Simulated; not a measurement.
# SnO (model cell, started as CsCl type), mode at Γ of 268.7i cm⁻¹, pattern of space group no. 160: energy from the parent against largest atomic shift, fitted and tested on a withheld row

System: SnO (model cell, started as CsCl type), mode at Γ of 268.7i cm⁻¹, pattern of space group no. 160, 1 Sn and 1 O in the cell. Cell as run: a = 3.081, b = 3.081, c = 3.081 Å, angles 90.0, 90.0, 90.0°, 2 atoms. From the study “SnO (model cell, started as CsCl type): following an unstable mode”.

Method: DFT PBEsol, scalar-relativistic, plane waves, PAW. Settings shared by all rows: cutoff 420 eV. Each path keeps the symmetry of its pattern, so a lower phase may lie along a pattern not tried. Spin-orbit coupling is left out, which can matter for the heavy elements here. The starting cell was built on a prototype and not taken from a measurement, so the phase need not exist.

Computed values, one withheld:

```
largest atomic shift (Å)  energy from the parent (meV/atom)
                       0                                0.0
                    0.04                               -1.9
                    0.08                               -7.6
                    0.14                              -23.0
                    0.22                                  ?
                    0.32                             -105.4
                    0.45                             -170.6
                     0.6                             -180.2
```

**Question.** Choose a law, fit it, and give the withheld energy from the parent (largest atomic shift = 0.22 Å).

**Law.** Measured from the parent, where it is zero, the energy is expanded in even powers of the amplitude, as for a mode whose two signs are alike. In symbols, E = c2 u² + c4 u⁴ + c6 u⁶, with energy from the parent in meV/atom.

**Fit.** Least squares on 6 rows gives c2 = -1197.64, c4 = 1520.54 and c6 = 1154.95.

| largest atomic shift (Å) | computed | fit | computed − fit |
| --- | --- | --- | --- |
| 0.04 | -1.9 | -1.91 | 0.01 |
| 0.08 | -7.6 | -7.60 | 0.00 |
| 0.14 | -23.0 | -22.88 | -0.12 |
| 0.32 | -105.4 | -105.45 | 0.05 |
| 0.45 | -170.6 | -170.58 | -0.02 |
| 0.6 | -180.2 | -180.20 | 0.00 |

The quadratic term is negative, so the parent is unstable along this mode; the fit's minimum lies at u = 0.543 Å, 191 meV/atom down.

**Prediction.** At largest atomic shift = 0.22 Å the law predicts -54.27 meV/atom. The computed value is -54.4 meV/atom, 0.13 below the prediction (0.2 % of it). The row lies between fitted rows, so this is an interpolation. The miss is 2.3 times the rms residual of the fit, 0.05.

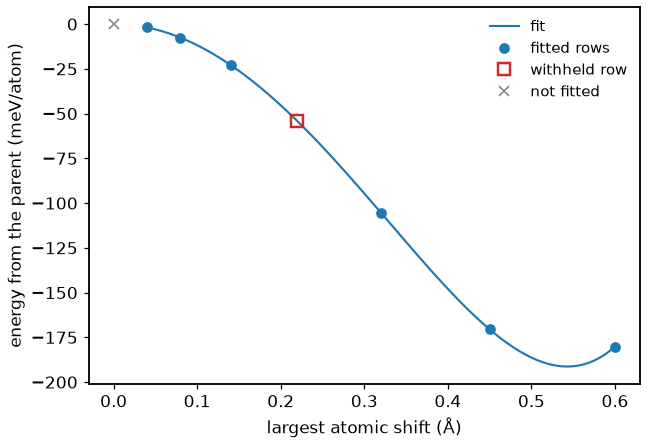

The rows, the fitted law and the withheld row.

Wall times in the study that this comes from, which may hold more runs than are used here (PBEsol, SnO, cutoff 420 eV), all on 4 threads of Arm Neoverse V2, shared host:

| run | atoms | k-mesh | q-mesh | runs | wall time |
| --- | --- | --- | --- | --- | --- |
| SCF | 2 | 6×6×6 | – | 1 | 0.32 s |
| cell relaxation | 2 | 6×6×6 | – | 1 | 1.7 s |
| cell relaxation | 2 | 10×10×10 | – | 1 | 1.9 s |
| cell relaxation | 2 | 12×12×12 | – | 4 | 1.4 to 23 s each |
| DFPT phonons | 2 | 12×12×12 | – | 2 | 5.1 to 13 s each |
| DFPT phonons | 2 | 12×12×12 | 4×4×4 | 1 | 2.5 min |
| SCF | 4 | 12×8×8 | – | 24 | 1.6 to 16 s each |
| cell relaxation | 4 | 12×8×8 | – | 3 | 50 s to 2.1 min each |
| cell relaxation | 4 | 8×12×8 | – | 2 | 19 to 32 s each |
| DFPT phonons | 4 | 8×12×8 | – | 2 | 44 s each |
| cell relaxation | 4 | 8×8×12 | – | 1 | 5.9 s |
| DFPT phonons | 4 | 8×8×12 | – | 1 | 56 s |
| SCF | 2 | 12×12×12 | – | 18 | 0.55 to 5.4 s each |

[Logs are printed without paths, hosts, clocks, repeated set-up lines and the standing remarks that a program may print on its own settings, such as how far it seeks lower states.]

[Hosts, paths, dates, database ids (printed as entryN), source tags and the programs' standing remarks are cut or masked in the printed files.]
